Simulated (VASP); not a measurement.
**A VASP study of B3Ru7 (r2SCAN): structure first, properties next**

What structure does B3Ru7 take at this level, and what are its properties? The steps: full relaxation (r2SCAN), single point with fields (r2SCAN), bands along the symmetry lines (r2SCAN), density of states (r2SCAN), electric field gradients (r2SCAN), volume scan with r2SCAN, fit for r2SCAN and ionic relaxation at fixed cell (r2SCAN), changed input. The start is a cell from a database of measured crystal structures.

Program: VASP 6.6.1. Level of theory: r2SCAN; plane waves and PAW (B, Ru_pv). Results are calculated unless marked as measured.

### 1. Set-up

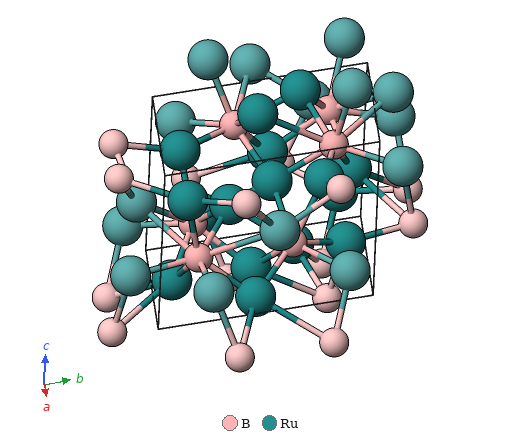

The starting structure, seen slightly off an axis (boron pink, ruthenium teal). Some periodic images of atoms are drawn too.

### 2. Full relaxation (r2SCAN)

Properties are meant for the cell that this level of theory prefers, so cell and atoms are relaxed first (ISIF = 3) until forces and stress are small; EDIFFG sets the threshold. r2SCAN adds the kinetic-energy density, costs more than a GGA and is run with LASPH.

INCAR

```
SYSTEM = B3Ru7
PREC = Accurate
ENCUT = 420
EDIFF = 1E-06
NELM = 100
ISMEAR = 1
SIGMA = 0.2
LREAL = .FALSE.
ALGO = Normal
METAGGA = R2SCAN
LASPH = .TRUE.
NBANDS = 132
LORBIT = 11
LWAVE = .FALSE.
LCHARG = .FALSE.
KPAR = 4
NCORE = 2
IBRION = 2
NSW = 60
ISIF = 3
EDIFFG = -0.01
```

POSCAR

```
B3Ru7
1.0
    7.4670000000      0.0000000000      0.0000000000
   -3.7335000000      6.4666116901      0.0000000000
    0.0000000000      0.0000000000      4.7100000000
B Ru
6 14
Direct
    0.8130000000      0.1870000000      0.3300000000
    0.6260000000      0.8130000000      0.8300000000
    0.8130000000      0.6260000000      0.3300000000
    0.1870000000      0.8130000000      0.8300000000
    0.3740000000      0.1870000000      0.3300000000
    0.1870000000      0.3740000000      0.8300000000
    0.3333333333      0.6666666667      0.0680000000
    0.6666666667      0.3333333333      0.5680000000
    0.5437000000      0.4563000000      0.0680000000
    0.0874000000      0.5437000000      0.5680000000
    0.5437000000      0.0874000000      0.0680000000
    0.4563000000      0.5437000000      0.5680000000
    0.9126000000      0.4563000000      0.0680000000
    0.4563000000      0.9126000000      0.5680000000
    0.1219000000      0.8781000000      0.2500000000
    0.2438000000      0.1219000000      0.7500000000
    0.1219000000      0.2438000000      0.2500000000
    0.8781000000      0.1219000000      0.7500000000
    0.7562000000      0.8781000000      0.2500000000
    0.8781000000      0.7562000000      0.7500000000
```

KPOINTS

```
Automatic mesh
0
Gamma
3 3 4
0 0 0
```

PAW data sets: B and Ru_pv (PBE family, release 64).

On the command line:

```
$ mpirun -np 8 vasp_std
```

Log:

```text
[banner, memory and clock lines left out]
running    8 mpi-ranks, on    1 nodes
 distrk:  each k-point on    2 cores,    4 groups
 distr:  one band on    2 cores,    1 groups

 POSCAR found type information on POSCAR B Ru
 POSCAR found :  2 types and      20 ions
|                                                                             |
|               ----> ADVICE to this user running VASP <----                  |
|                                                                             |
|     You have a (more or less) 'large supercell' and for larger cells it     |
|     might be more efficient to use real-space projection operators.         |
|     Therefore, try LREAL= Auto in the INCAR file.                           |
|     Mind: For very accurate calculation, you might also keep the            |
|     reciprocal projection scheme (i.e. LREAL=.FALSE.).                      |
|                                                                             |

|                                                                             |
|               ----> ADVICE to this user running VASP <----                  |
|                                                                             |
|     You enforced a specific xc type in the INCAR file but a different       |
|     [... a line on the potential file left out ...]
|     I HOPE YOU KNOW WHAT YOU ARE DOING!                                     |
|                                                                             |

 LDA part: xc-table for (None), standard interpolation
 POSCAR, INCAR and KPOINTS ok, starting setup
 FFT: planning ... GRIDC
 FFT: planning ... GRID_SOFT
 FFT: planning ... GRID
 WAVECAR not read
 entering main loop
       N       E                     dE             d eps       ncg     rms          rms(c)
DAV:   1     0.226979493254E+04    0.22698E+04   -0.11336E+05  2448   0.156E+03
DAV:   2    -0.353119178135E+03   -0.26229E+04   -0.25338E+04  2476   0.532E+02
DAV:   3    -0.483432625561E+03   -0.13031E+03   -0.12364E+03  2748   0.116E+02
DAV:   4    -0.487113335090E+03   -0.36807E+01   -0.36426E+01  2720   0.169E+01
DAV:   5    -0.487231231846E+03   -0.11790E+00   -0.11785E+00  3184   0.259E+00    0.770E+01
DAV:   6    -0.402626554924E+03    0.84605E+02   -0.15894E+02  2512   0.488E+01    0.751E+00
DAV:   7    -0.402792668112E+03   -0.16611E+00   -0.68761E+00  2536   0.103E+01    0.729E+00
DAV:   8    -0.402977498663E+03   -0.18483E+00   -0.13889E+00  2692   0.827E+00    0.680E+00
DAV:   9    -0.402781675259E+03    0.19582E+00   -0.86894E-01  2708   0.470E+00    0.191E+00
DAV:  10    -0.402779024802E+03    0.26505E-02   -0.15007E-01  2604   0.235E+00    0.144E+00
DAV:  11    -0.402759098096E+03    0.19927E-01   -0.64151E-02  2588   0.155E+00    0.327E-01
DAV:  12    -0.402761261769E+03   -0.21637E-02   -0.60557E-03  2560   0.303E-01    0.169E-01
DAV:  13    -0.402761383412E+03   -0.12164E-03   -0.94132E-04  2592   0.120E-01    0.505E-02
DAV:  14    -0.402761348734E+03    0.34678E-04   -0.12525E-04  2664   0.494E-02    0.136E-02
DAV:  15    -0.402761347789E+03    0.94440E-06   -0.15815E-05  2860   0.137E-02    0.765E-03
DAV:  16    -0.402761347279E+03    0.51040E-06   -0.86155E-07  1384   0.371E-03
   1 F= -.40276135E+03 E0= -.40275792E+03  d E =-.402761E+03
 curvature:   0.00 expect dE= 0.000E+00 dE for cont linesearch  0.000E+00
 trial: gam= 0.00000 g(F)=  0.865E-01 g(S)=  0.219E-01 ort = 0.000E+00 (trialstep = 0.100E+01)
 search vector abs. value=  0.108E+00
 bond charge predicted
       N       E                     dE             d eps       ncg     rms          rms(c)
DAV:   1    -0.402851878871E+03   -0.90531E-01   -0.21699E+01  2376   0.280E+01    0.368E+00
DAV:   2    -0.402831757330E+03    0.20122E-01   -0.16867E+00  2452   0.595E+00    0.147E+00
DAV:   3    -0.402864161636E+03   -0.32404E-01   -0.29328E-01  2684   0.374E+00    0.208E+00
DAV:   4    -0.402805525970E+03    0.58636E-01   -0.15311E-01  2708   0.243E+00    0.429E-01
DAV:   5    -0.402807768390E+03   -0.22424E-02   -0.19064E-02  2692   0.571E-01    0.304E-01
DAV:   6    -0.402807219879E+03    0.54851E-03   -0.40390E-03  2796   0.427E-01    0.168E-01
DAV:   7    -0.402807203982E+03    0.15898E-04   -0.62018E-04  2916   0.120E-01    0.112E-01
DAV:   8    -0.402807296556E+03   -0.92574E-04   -0.16782E-04  2744   0.521E-02    0.189E-02
DAV:   9    -0.402807297127E+03   -0.57075E-06   -0.29457E-05  3124   0.173E-02    0.118E-02
DAV:  10    -0.402807294271E+03    0.28553E-05   -0.19903E-06  1664   0.503E-03    0.421E-03
DAV:  11    -0.402807292735E+03    0.15367E-05   -0.32336E-07  1260   0.221E-03    0.985E-04
DAV:  12    -0.402807292623E+03    0.11208E-06   -0.10138E-07  1252   0.114E-03
   2 F= -.40280729E+03 E0= -.40280225E+03  d E =-.459453E-01
[... from here on, the cycles between the ionic steps are left out ...]
   3 F= -.40280856E+03 E0= -.40280374E+03  d E =-.472137E-01
   4 F= -.40281026E+03 E0= -.40280510E+03  d E =-.169486E-02
   5 F= -.40281861E+03 E0= -.40281364E+03  d E =-.100533E-01
   6 F= -.40282521E+03 E0= -.40282027E+03  d E =-.659574E-02
   7 F= -.40282528E+03 E0= -.40282034E+03  d E =-.666498E-02
   8 F= -.40282534E+03 E0= -.40282039E+03  d E =-.672265E-02
   9 F= -.40282708E+03 E0= -.40282238E+03  d E =-.174073E-02
  10 F= -.40282738E+03 E0= -.40282282E+03  d E =-.204800E-02
  11 F= -.40282731E+03 E0= -.40282285E+03  d E =0.757524E-04
  12 F= -.40282755E+03 E0= -.40282304E+03  d E =-.166881E-03
 curvature:  -0.30 expect dE=-0.734E-04 dE for cont linesearch -0.741E-07
 trial: gam= 0.38402 g(F)=  0.129E-03 g(S)=  0.118E-03 ort =-0.152E-04 (trialstep = 0.902E+00)
 search vector abs. value=  0.373E-03
 bond charge predicted
       N       E                     dE             d eps       ncg     rms          rms(c)
DAV:   1    -0.402826829765E+03    0.72267E-03   -0.10550E-01  2544   0.225E+00    0.146E-01
DAV:   2    -0.402827664153E+03   -0.83439E-03   -0.92486E-03  2384   0.421E-01    0.501E-02
DAV:   3    -0.402827693832E+03   -0.29678E-04   -0.34785E-04  2768   0.104E-01    0.592E-02
DAV:   4    -0.402827655844E+03    0.37988E-04   -0.14422E-04  2660   0.813E-02    0.213E-02
DAV:   5    -0.402827657760E+03   -0.19167E-05   -0.26739E-05  2612   0.277E-02    0.173E-02
DAV:   6    -0.402827655089E+03    0.26716E-05   -0.10830E-05  2364   0.240E-02    0.723E-03
DAV:   7    -0.402827655164E+03   -0.75393E-07   -0.18464E-06  1348   0.674E-03
  13 F= -.40282766E+03 E0= -.40282322E+03  d E =-.103364E-03
 trial-energy change:   -0.000103  1 .order   -0.000107   -0.000217    0.000003
 step:   0.8896(harm=  0.8896)  dis= 0.00119  next Energy=  -402.827659 (dE=-0.107E-03)
 reached required accuracy - stopping structural energy minimisation
```

It took 11 min on 8 MPI ranks of Intel Xeon Platinum 8559C (Emerald Rapids), shared host; peak memory 2.1 GiB; 90 min of CPU time.

The logs omit lines about the potential files and the build; timing stands in the text.

From OUTCAR (step 2):

```text
ion  position               nearest neighbor table
   1  0.813  0.187  0.330-  18 2.15  11 2.15  13 2.15  17 2.16  19 2.16   8 2.20  14 2.66  10 2.66

  LATTYP: Found a hexagonal cell.
 ALAT       =     7.4670000000
 C/A-ratio  =     0.6307754118

 Subroutine GETGRP returns: Found 12 space group operations
 (whereof  6 operations were pure point group operations)

The static configuration has the point symmetry C_3v.
 The point group associated with its full space group is C_6v.

 Found      9 irreducible k-points:

   k-points           NKPTS =      9   k-points in BZ     NKDIM =      9   number of bands    NBANDS=    132

   dimension x,y,z NGX =    50 NGY =   50 NGZ =   32
   dimension x,y,z NGXF=   100 NGYF=  100 NGZF=   64

   ENCUT  =  420.0 eV  30.87 Ry    5.56 a.u.  12.48 12.48  7.87*2*pi/ulx,y,z

   NELECT =     214.0000    total number of electrons

 k-points in reciprocal lattice and weights: Automatic mesh
   0.00000000  0.00000000  0.00000000       0.028
   0.33333333  0.00000000  0.00000000       0.167
   0.33333333  0.33333333  0.00000000       0.056
   0.00000000  0.00000000  0.25000000       0.056
   0.33333333  0.00000000  0.25000000       0.333
   0.33333333  0.33333333  0.25000000       0.111
   0.00000000  0.00000000  0.50000000       0.028
   0.33333333  0.00000000  0.50000000       0.167
   0.33333333  0.33333333  0.50000000       0.056

 average (electrostatic) potential at core
       1 -21.9398       2 -21.9398       3 -21.9398       4 -21.9398       5 -21.9398
       6 -21.9398       7 -72.9915       8 -72.9915       9 -73.0526      10 -73.0526
      11 -73.0526      12 -73.0526      13 -73.0526      14 -73.0526      15 -72.9318
      16 -72.9318      17 -72.9318      18 -72.9318      19 -72.9318      20 -72.9318

 E-fermi :  12.1220

 k-point     1 :       0.0000    0.0000    0.0000
  band No.  band energies     occupation
    ...
    102      11.0956      2.00000
    103      11.4367      2.00001
    104      11.5023      2.00011
    105      11.5023      2.00011
    106      11.5713      2.00069
    107      12.3389     -0.06363
    108      12.4173     -0.05737
    109      12.4173     -0.05736
    110      12.4594     -0.03823
    111      12.5485     -0.01017
    ...

 k-point     2 :       0.3333    0.0000    0.0000
  band No.  band energies     occupation
    ...
    104      11.5526      2.00043
    105      11.7815      2.03688
    106      11.8307      2.05910
    107      12.0250      1.72316
    108      12.0654      1.45794
    109      12.4055     -0.06223
    110      12.4508     -0.04210
    111      12.4593     -0.03828
    112      12.5480     -0.01027
    113      12.6006     -0.00368
    ...

 k-point     3 :       0.3333    0.3333    0.0000
  band No.  band energies     occupation
    ...
    102      11.0398      2.00000
    103      11.5952      2.00125
    104      11.5952      2.00125
    105      11.7095      2.01300
    106      11.9531      2.00103
    107      12.2144      0.30279
    108      12.2144      0.30278
    109      12.4512     -0.04192
    110      12.5264     -0.01487
    111      12.5264     -0.01487
    ...

  Total       -0.0004727     -0.0004727      0.0585309      0.0000000      0.0000000     -0.0000000
  in kB       -0.0033336     -0.0033336      0.4127684      0.0000000      0.0000000     -0.0000000
  external PRESSURE =       0.1353670 kB  Pullay stress =       0.0000000 kB

  energy-cutoff  :      420.00
  volume of cell :      227.19
      direct lattice vectors                 reciprocal lattice vectors
     7.467478948 -0.000000000 -0.000000000     0.133914003  0.077315286  0.000000000
    -3.733739474  6.467026471  0.000000000     0.000000000  0.154630572  0.000000000
    -0.000000000 -0.000000000  4.704471410     0.000000000 -0.000000000  0.212563732

 POSITION                                       TOTAL-FORCE (eV/Angst)
 -----------------------------------------------------------------------------------
      5.34922      1.22298      1.56339         0.001232     -0.000711      0.000235
      1.61548      5.24405      3.91563         0.001232      0.000711      0.000235
      3.73374      4.02107      1.56339         0.000000      0.001422      0.000235
     -1.61548      5.24405      3.91563        -0.001232      0.000711      0.000235
      2.11826      1.22298      1.56339        -0.001232     -0.000711      0.000235
     -0.00000      2.44595      3.91563         0.000000     -0.001422      0.000235
     -0.00000      4.31135      0.33899         0.000000      0.000000     -0.006598
      3.73374      2.15568      2.69122         0.000000      0.000000     -0.006598
      2.35055      2.95426      0.32989        -0.001124      0.000649      0.000960
     -1.38319      3.51276      2.68213        -0.001124     -0.000649      0.000960
      3.73374      0.55850      0.32989         0.000000     -0.001298      0.000960
      1.38319      3.51276      2.68213         0.001124     -0.000649      0.000960
      5.11693      2.95426      0.32989         0.001124      0.000649      0.000960
     -0.00000      5.90852      2.68213         0.000000      0.001298      0.000960
     -2.36501      5.67679      1.14885         0.000845     -0.000488      0.001005
      1.36873      0.79023      3.50109         0.000845      0.000488      0.001005
     -0.00000      1.58047      1.14885         0.000000      0.000976      0.001005
      6.09875      0.79023      3.50109        -0.000845      0.000488      0.001005
      2.36501      5.67679      1.14885        -0.000845     -0.000488      0.001005
      3.73374      4.88656      3.50109         0.000000     -0.000976      0.001005
 -----------------------------------------------------------------------------------
    total drift:                                0.000001      0.000002     -0.002014

  FREE ENERGIE OF THE ION-ELECTRON SYSTEM (eV)
  ---------------------------------------------------
  free  energy   TOTEN  =      -402.8276551642 eV

  energy  without entropy=     -402.8143372531  energy(sigma->0) =     -402.82321586

 reached required accuracy - stopping structural energy minimisation

 total charge
# of ion       s       p       d       tot
------------------------------------------
    1        0.731   1.129   0.000   1.859
    2        0.731   1.129   0.000   1.859
    3        0.731   1.129   0.000   1.859
    4        0.731   1.129   0.000   1.859
    5        0.731   1.129   0.000   1.859
    6        0.731   1.129   0.000   1.859
    7        0.371   6.331   6.037  12.739
    8        0.371   6.331   6.037  12.739
    9        0.374   6.328   6.031  12.734
   10        0.374   6.328   6.031  12.734
   11        0.374   6.328   6.031  12.734
   12        0.374   6.328   6.031  12.734
   13        0.374   6.328   6.031  12.734
   14        0.374   6.328   6.031  12.734
   15        0.361   6.322   6.038  12.721
   16        0.361   6.322   6.038  12.721
   17        0.361   6.322   6.038  12.721
   18        0.361   6.322   6.038  12.721
   19        0.361   6.322   6.038  12.721
   20        0.361   6.322   6.038  12.721
--------------------------------------------------
tot          9.542  95.334  84.487 189.362

[... 3 further parts left out ...]
```

CONTCAR:

```
B3Ru7
   1.00000000000000
     7.4674789481181181   -0.0000000000000000   -0.0000000000000000
    -3.7337394740590590    6.4670264713373902    0.0000000000000000
    -0.0000000000000000   -0.0000000000000000    4.7044714096074989
  B               Ru
     6    14
Direct
     0.8108905490657409    0.1891094509342591    0.3323208039253813
     0.6217810981314749    0.8108905490657408    0.8323208039253813
     0.8108905490657408    0.6217810981314749    0.3323208039253813
     0.1891094509342590    0.8108905490657408    0.8323208039253813
     0.3782189018685252    0.1891094509342591    0.3323208039253813
     0.1891094509342591    0.3782189018685252    0.8323208039253813
     0.3333333332999970    0.6666666667000030    0.0720559846579981
     0.6666666667000030    0.3333333332999970    0.5720559846579980
     0.5431807101693166    0.4568192898306835    0.0701229319576009
     0.0863614203386331    0.5431807101693166    0.5701229319576009
     0.5431807101693166    0.0863614203386331    0.0701229319576009
     0.4568192898306834    0.5431807101693166    0.5701229319576009
     0.9136385796613669    0.4568192898306835    0.0701229319576009
     0.4568192898306835    0.9136385796613670    0.5701229319576009
     0.1221944503972744    0.8778055496027255    0.2442042692310139
     0.2443889007945559    0.1221944503972744    0.7442042692310139
     0.1221944503972744    0.2443889007945559    0.2442042692310139
     0.8778055496027255    0.1221944503972744    0.7442042692310139
     0.7556110992054442    0.8778055496027255    0.2442042692310139
     0.8778055496027255    0.7556110992054442    0.7442042692310139
```

The k-mesh is coarse for a metal. The PAW data sets were made with PBE, which is usual practice but a small mismatch for other functionals. The run keeps the 12 symmetry operations of its start, so it cannot find a distortion of lower symmetry.

The steps of the relaxation:

```csv
step,energy less that of the first step (eV),largest force (eV/Å),pressure (GPa),volume (Å³)
1,0.0000,0.4146,-0.61,227.43
2,-0.0459,0.1810,1.66,226.01
3,-0.0472,0.1530,1.33,226.20
4,-0.0489,0.1059,-2.20,228.70
5,-0.0573,0.1180,-0.55,227.50
6,-0.0639,0.0764,-0.02,227.17
7,-0.0639,0.0668,0.12,227.09
8,-0.0640,0.0698,0.09,227.11
9,-0.0657,0.0281,-0.08,227.22
10,-0.0660,0.0285,-0.17,227.29
11,-0.0660,0.0086,0.38,226.93
12,-0.0662,0.0196,0.09,227.12
13,-0.0663,0.0066,0.01,227.19
```

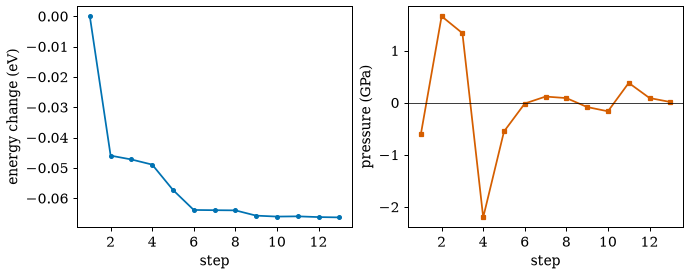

Energy and pressure along the relaxation.

```csv
"conventional cell, symmetrised",before,after,change
a (Å),7.467,7.467,+0.0 %
b (Å),7.467,7.467,+0.0 %
c (Å),4.710,4.704,-0.1 %
volume (Å³/atom),11.37,11.36,-0.1 %
```

The atoms that moved most (Å, as changes of fractional coordinates times the final cell):

```csv
atom,dx,dy,dz,length
B2,-0.024,-0.014,0.011,0.029
B5,0.024,0.014,0.011,0.029
B1,-0.024,0.014,0.011,0.029
B4,0.024,-0.014,0.011,0.029
B3,0.000,-0.027,0.011,0.029
B6,0.000,0.027,0.011,0.029
Ru19,-0.003,-0.002,-0.027,0.028
Ru16,0.003,0.002,-0.027,0.028
```

Final coordinates:

```xyz
20
Lattice="7.4675 0.0000 0.0000 -3.7337 6.4670 0.0000 0.0000 0.0000 4.7045" Properties=species:S:1:pos:R:3 pbc="T T T"
B     5.3492    1.2230    1.5634
B     1.6155    5.2441    3.9156
B     3.7337    4.0211    1.5634
B    -1.6155    5.2441    3.9156
B     2.1183    1.2230    1.5634
B     0.0000    2.4460    3.9156
Ru    0.0000    4.3114    0.3390
Ru    3.7337    2.1557    2.6912
Ru    2.3505    2.9543    0.3299
Ru   -1.3832    3.5128    2.6821
Ru    3.7337    0.5585    0.3299
Ru    1.3832    3.5128    2.6821
Ru    5.1169    2.9543    0.3299
Ru    0.0000    5.9085    2.6821
Ru   -2.3650    5.6768    1.1489
Ru    1.3687    0.7902    3.5011
Ru    0.0000    1.5805    1.1489
Ru    6.0988    0.7902    3.5011
Ru    2.3650    5.6768    1.1489
Ru    3.7337    4.8866    3.5011
```

Numbers from this step:

* electrons: 214
* bands: 132
* irreducible k points: 9
* symmetry operations: 12
* free energy (TOTEN): -402.8277 eV
* energy at zero smearing: -402.8232 eV
* Fermi energy: 12.12 eV
* pressure: 0.01354 GPa
* metallic: yes
* SCF cycles over all ionic steps: 118

It ends with a largest force of 0.007 eV/Å and a pressure of 0.01 GPa. The volume lies -0.1 % from that of the database's start, which holds the thermal and zero-point expansion of its experiment.

(Part 1 of 7 ends here.)

[Lines on the potential files, build, host, timing and source positions are cut from VASP's logs without a mark.]

[Logs are printed without paths, hosts, clocks, repeated set-up lines and the standing remarks that a program may print on its own settings, such as how far it seeks lower states.]

[Hosts, paths, dates, database ids (printed as entryN), source tags and the programs' standing remarks are cut or masked in the printed files.]

[A measured line is paired with the nearest computed mode of its activity, which favours agreement.]

[In band tables of VASP the shares of atoms and orbitals are scaled to a sum of 1 inside the atoms' spheres.]
